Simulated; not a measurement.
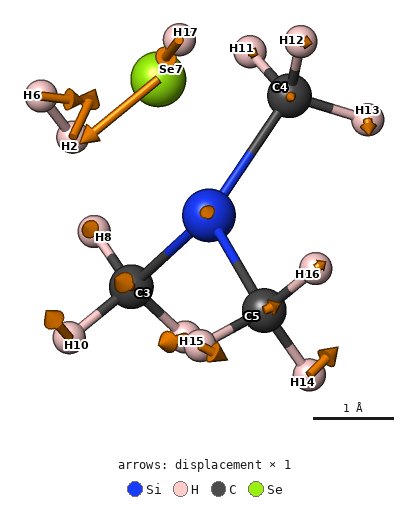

This is a constrained relaxation of C3H12SeSi. The starting structure is drawn; orange arrows show the displacements, at their true length. The two geometries are superimposed by the best rigid fit.

The picture is a ball-and-stick view, seen from a free direction.

The reaction that was planned forms Si1–Se7, H2–H6 and breaks Si1–H2, H6–Se7 (atoms numbered from 1 in input order).

Theory: RKS PBE0-D4/def2-SVP. (held fixed: the distance between atoms 1 (Si) and 7 (Se), the distance between atoms 2 (H) and 6 (H), the distance between atoms 1 (Si) and 2 (H), the distance between atoms 6 (H) and 7 (Se), counting from 1; force threshold 0.04 eV/Å; at most 150 steps)

Q: Describe the change and its energy.

A: The energy falls by 0.711 eV in 18 accepted moves (19 points after the start). Largest force component left free by the constraints: 1.4 eV/Å at the start, 0.012 eV/Å at the end. The line search rejected the trial step at point 14 of the run, counted from 0. The forces were under the threshold at step 15 (counted from 0), but the run went on from there. The Se atom moves most after the best rigid fit: 1.31 Å. By element the largest moves are Se 1.31 Å, H 0.95 Å, C 0.44 Å, Si 0.21 Å. Some distances before and after: H–Si 2.810 → 2.098 Å, H–Se 1.401 → 1.475 Å, C–Si 1.908 → 1.862 Å, C–Si 1.890 → 1.868 Å. Bond angles that change, for instance: C–Si–C 120.3° → 110.4°, C–Si–C 115.7° → 119.3°, Si–C–H 111.8° → 108.9°. The run took about 40 s of wall time on a shared GPU.

Hardware: one NVIDIA H100 GPU, with 5 threads of AMD EPYC 7R13. The host and GPU were shared, and the program was a development build.
